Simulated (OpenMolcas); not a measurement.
# InHF (SMILES [F][InH]) at 4 levels

We compute a comparison of 4 runs (ROHF/LANL2DZ, UHF/3-21G, UTPSS/def2-TZVP, ROMP2/3-21G) of InHF. 

The results are computed with OpenMolcas 26.06.

9 further runs of the same task are left out: 6 for a known fault of the program, 3 set aside as unsound or not needed.

## 1. The structure to begin with

The species is InHF (3 atoms), meant as a doublet with charge 0. As SMILES, `[F][InH]`. The coordinates come from a PBE0-D4/def2-TZVP relaxation.

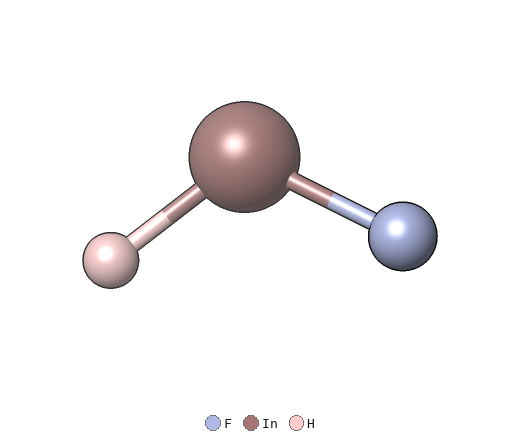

Viewed from a chosen angle; fluorine light blue, indium brown, hydrogen pink.

## 2. Energy and gradient at ROHF/LANL2DZ (core potential) (run 1)

Contents of calc.input:

```
>>> EXPORT MOLCAS_PRINT=2

&GATEWAY
 BasisSet
 F.LANL2DZ....
 F1 1.088400 0.989500 0.694300 angstrom
 End of Basis
 BasisSet
 In.LANL2DZ....
 In2 -0.522500 0.355100 -0.244800 angstrom
 End of Basis
 BasisSet
 H.LANL2DZ....
 H3 -0.576900 -1.409400 -0.462800 angstrom
 End of Basis

&SEWARD

&SCF
 UHF
 Spin=2
 Iterations=50
 PrOrbitals=1

&RASSCF
 FileOrb=$Project.UnaOrb
 Spin=2
 Nactel=1 0 0
 Inactive=6
 Ras2=1
 OutOrbitals=Canonical
 OrbListing=Nothing

&ALASKA
```

Started as:

```bash
$ export MOLCAS_MEM=1860
$ pymolcas calc.input > calc.log
```

What it wrote:

```text
--- Start Module: gateway ---
[...]
--- Stop Module: gateway /rc=_RC_ALL_IS_WELL_ ---
[...]
      Basis functions           19
[...]
       Convergence after  12 Iterations
[...]
::    Total SCF energy                               -101.8329456599
[...]
      Total spin, S                                     0.5094330978
[...]
--- Start Module: rasscf ---
[...]
      Number of active orbitals                  1
[...]
      Spin quantum number                      0.5
[...]
      Active orbitals                            1
[...]
      Number of CSFs                             1
[...]
      Number of root(s) required                 1
[...]
      Convergence after 11 iterations
[...]
      printout of CI-coefficients larger than  0.05 for root  1
      energy=    -101.830334
      conf/sym  1     Coeff  Weight
             1  u   1.00000 1.00000
      Natural orbitals and occupation numbers for root  1
      sym 1:   1.000000
      ************************************************************************************************************************
      *                                                    Final results                                                     *
[...]
::    RASSCF root number  1 Total energy:   -101.83033440
[...]
      Total electronic charge=   13.000000
      Total            charge=   -0.000000
[...]
      Dipole Moment (debye):
      Origin of the operator (angstrom)=   -0.2961    0.4313   -0.1142
                   X= -3.6370E+00               Y= -3.3654E-01               Z= -2.0031E+00           Total=  4.1658E+00
      Quadrupole Moment (debye*angstrom):
[...]
--- Stop Module: rasscf /rc=_RC_ALL_IS_WELL_ ---
--- Start Module: alaska ---
[...]
 *              Molecular gradients               *
 **************************************************
  Irreducible representation: a
 ------------------------------------------------------------------------------------------
                              X                       Y                       Z
 ------------------------------------------------------------------------------------------
  F1                2.36982620199833E-02    9.39997972743656E-03    1.38224637065059E-02
  IN2              -2.34083445740925E-02   -2.00036221704700E-03   -1.28748393366687E-02
  H3               -2.89917445889215E-04   -7.39961751038865E-03   -9.47624369838113E-04
 ------------------------------------------------------------------------------------------
--- Stop Module: alaska /rc=_RC_ALL_IS_WELL_ ---
[...]
```

It took 2.7 s on 1 thread of Arm Neoverse V1, shared host; peak memory 0.37 GiB.

## 3. Energy and gradient at UHF/3-21G (run 2)

Contents of test.inp:

```
* FHIn Hartree-Fock

&GATEWAY
 BASLIB=$CurrDir
 COORD
 3
 bohr
 F      2.05677791     1.86988400     1.31203685
 In    -0.98738190     0.67104175    -0.46260496
 H     -1.09018300    -2.66338000    -0.87456525
 BASIS=3-21G
 GROUP=NoSym

&SEWARD

&SCF
 UHF
 SPIN=2
 THRESHOLDS=1e-10 1e-07 1e-07 1e-05
 PRORBITALS=0

&ALASKA
```

The basis set 3-21G is read from a file made from the Basis Set Exchange's data (not shown).

Started as:

```bash
$ export MOLCAS_MEM=1860
$ pymolcas test.inp > test.log
```

What it wrote:

```text
--- Start Module: gateway ---
[...]
--- Stop Module: gateway /rc=_RC_ALL_IS_WELL_ ---
[...]
      Basis functions           42
[...]
--- Start Module: scf ---
[...]
       Convergence after  15 Iterations
[...]
::    Total SCF energy                              -5814.2121859053
[...]
      Total spin, S                                     0.5066420149
[...]
      Total electronic charge=   59.000000
      Total            charge=   -0.000000
[...]
      Dipole Moment (debye):
      Origin of the operator (angstrom)=   -0.2961    0.4313   -0.1142
                   X= -2.5963E+00               Y= -9.1129E-02               Z= -1.4140E+00           Total=  2.9578E+00
      Quadrupole Moment (debye*angstrom):
[...]
--- Stop Module: scf /rc=_RC_ALL_IS_WELL_ ---
--- Start Module: alaska ---
[...]
 *              Molecular gradients               *
 **************************************************
  Irreducible representation: a
 ------------------------------------------------------------------------------------------
                              X                       Y                       Z
 ------------------------------------------------------------------------------------------
  F1                1.83019024048043E-02    7.22202851374831E-03    1.06709294340206E-02
  IN2              -1.84212313015273E-02   -1.15199038572484E-02   -1.11947957818153E-02
  H3                1.19328896726389E-04    4.29787534350012E-03    5.23866347798885E-04
 ------------------------------------------------------------------------------------------
--- Stop Module: alaska /rc=_RC_ALL_IS_WELL_ ---
[...]
```

It took 2.6 s on 1 thread of Arm Neoverse V1, shared host; peak memory 0.38 GiB.

Run 3 isn't shown in full; the table further down has it.

## 4. The energy at ROMP2/3-21G (run 4)

Contents of mol.input:

```
&GATEWAY
 BasLib=$CurrDir
 Coord
 3
 angstrom
 F        1.088400       0.989500       0.694300
 In      -0.522500       0.355100      -0.244800
 H       -0.576900      -1.409400      -0.462800
 Basis=3-21G
 Group=NoSym

&SEWARD

&SCF
 UHF
 Spin=2
 Thresholds=1e-10 1e-07 1e-07 1e-05
 PrOrbitals=1

&RASSCF
 FileOrb=$Project.UnaOrb
 Spin=2
 Nactel=1 0 0
 Inactive=29
 Ras2=1
 OutOrbitals=Canonical
 OrbListing=Nothing

&CASPT2
 IPEA=0.0
 Frozen=19
```

The basis set 3-21G is read from a file made from the Basis Set Exchange's data (not shown).

Started as:

```bash
$ export MOLCAS_MEM=1860
$ pymolcas mol.input > mol.log
```

What it wrote:

```text
--- Start Module: gateway ---
[...]
--- Stop Module: gateway /rc=_RC_ALL_IS_WELL_ ---
[...]
      Basis functions           42
[...]
       Convergence after  15 Iterations
[...]
::    Total SCF energy                              -5814.2121859052
[...]
      Total spin, S                                     0.5066420149
[...]
--- Start Module: rasscf ---
[...]
      Number of active orbitals                  1
[...]
      Spin quantum number                      0.5
[...]
      Active orbitals                            1
[...]
      Number of CSFs                             1
[...]
      Number of root(s) required                 1
[...]
      Convergence after 10 iterations
[...]
      printout of CI-coefficients larger than  0.05 for root  1
      energy=   -5814.210209
      conf/sym  1     Coeff  Weight
             1  u   1.00000 1.00000
      Natural orbitals and occupation numbers for root  1
      sym 1:   1.000000
      ************************************************************************************************************************
      *                                                    Final results                                                     *
[...]
::    RASSCF root number  1 Total energy:  -5814.21020949
[...]
      Total electronic charge=   59.000000
      Total            charge=   -0.000000
[...]
      Dipole Moment (debye):
      Origin of the operator (angstrom)=   -0.2961    0.4313   -0.1142
                   X= -2.6436E+00               Y= -2.3589E-02               Z= -1.4324E+00           Total=  3.0068E+00
      Quadrupole Moment (debye*angstrom):
[...]
--- Stop Module: rasscf /rc=_RC_ALL_IS_WELL_ ---
--- Start Module: caspt2 ---
[...]
 ###    WARNING: User changed nr of frozen orbitals.                         ###
 ###############################################################################
[...]
      E2 (Variational):          -0.1534063503
      Total energy:           -5814.3636158405
[...]
      Reference weight:           0.95598
[...]
::    CASPT2 Root  1     Total energy:  -5814.36361584
[...]
--- Stop Module: caspt2 /rc=_RC_ALL_IS_WELL_ ---
[...]
```

Run time: 3.3 s. Hardware: 1 thread of Arm Neoverse V1, shared host; peak memory 0.38 GiB.

## 5. All runs side by side

```csv
run,level,iteration cap,SCF convergence threshold,energy (Eh),dipole moment (D),wall time
1,ROHF/LANL2DZ (core potential),50,–,-101.830334,4.17,2.7 s
2,UHF/3-21G,–,1e-10,-5814.212186,2.96,2.6 s
3,UTPSS/def2-TZVP (core potential),–,1e-10,-290.549589,2.74,42 s
4,ROMP2/3-21G,–,1e-10,-5814.363616,–,3.3 s
```

## 6. What came out

| quantity | value |
| --- | --- |
| run 4: total energy | -5814.36362 Eh |

In words: Over runs 1, 2, 3 the dipole moment (its size) runs from 2.74 D (UTPSS/def2-TZVP) to 4.17 D (ROHF/LANL2DZ). The two ends differ in method and basis. Some runs of one species differ in core potentials or relativity; totals across that change don't compare. In runs 2, 4 relativity is left out where basis or elements ask for it. All runs together took 51 s, the longest 42 s.
